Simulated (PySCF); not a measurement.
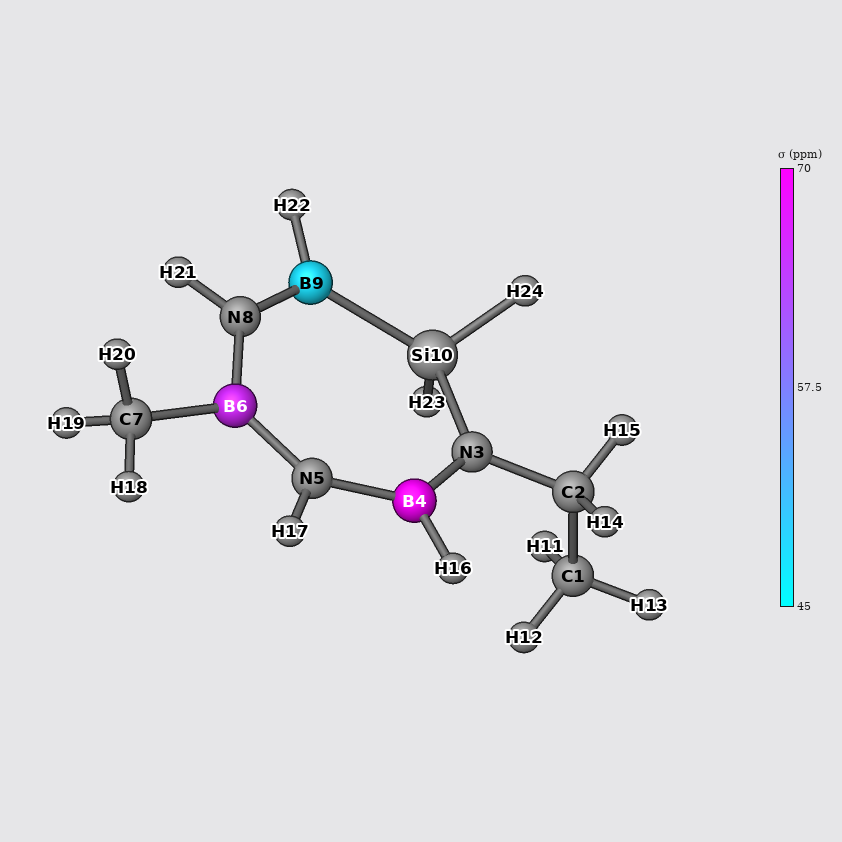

Atoms are coloured by their isotropic NMR shieldings (B only, the others grey). The geometry was computed by an optimisation with GFN2-xTB. No frequency run is at hand to confirm it as a minimum. Method: GIAO PBE0/pcSseg-1 NMR shielding, non-relativistic, gas phase (PySCF 2.14.0).

List the isotropic NMR shieldings of the B atoms.

```csv
atom,σ (ppm)
B4,69.8
B6,65.9
B9,47.9
```

The geometry is semi-empirical. Around B, Si such bond lengths and angles can be off by a tenth of an ångström or more and by several degrees, and values that hang on the shape move with them.

The PBE0/pcSseg-1 NMR shielding run behind this (24 atoms in its input) needed 59 s on one thread of Arm Neoverse V1, with a peak memory of 1.1 GiB. The host was shared with other jobs.
